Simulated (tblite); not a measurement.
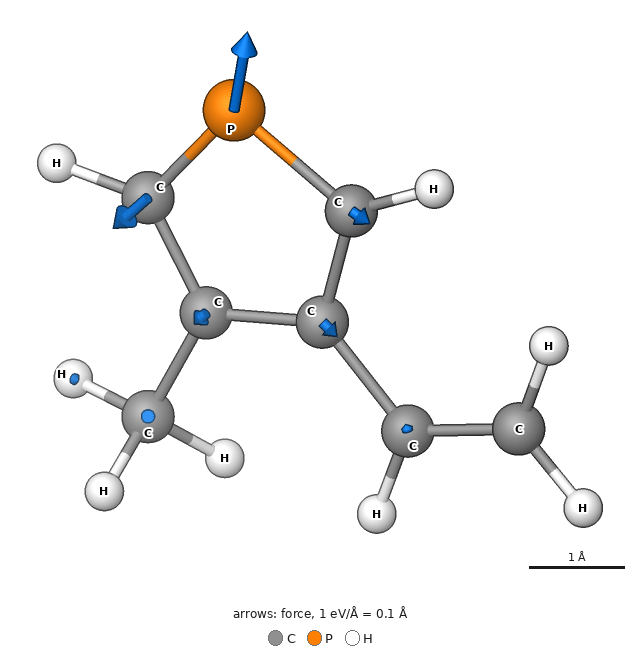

Starting geometry of C$_{7}$H$_{8}$P (charge −1) with the computed forces as blue arrows. A ball-and-stick model, seen at a tilt.

Method: tblite 0.8.0, GFN2-xTB geometry optimisation, gas phase. 

### What follows when this structure is relaxed?

It isn't relaxed: the largest force vector, on the P atom, is 9.58 eV/Å. The final displacements have little in common with the starting forces (cosine between the two patterns 0.25). The largest move after the best rigid fit is that of an H atom, 0.36 Å. Largest moves by element: H 0.36 Å, P 0.22 Å, C 0.11 Å. Near-neighbour distances that change, for instance: C–P 1.585 → 1.754 Å, C–P 1.638 → 1.730 Å, C–C 1.378 → 1.422 Å, C–H 1.121 → 1.091 Å. Among the angles between lasting bonds that change: C–P–C 96.9° → 89.3°, C–C–C 120.9° → 127.5°, C–C–H 129.9° → 124.4°. After 57 geometry steps the energy has fallen by 1.008 eV. Cost: 0.28 s on 1 thread of Arm Neoverse V2 (shared host).
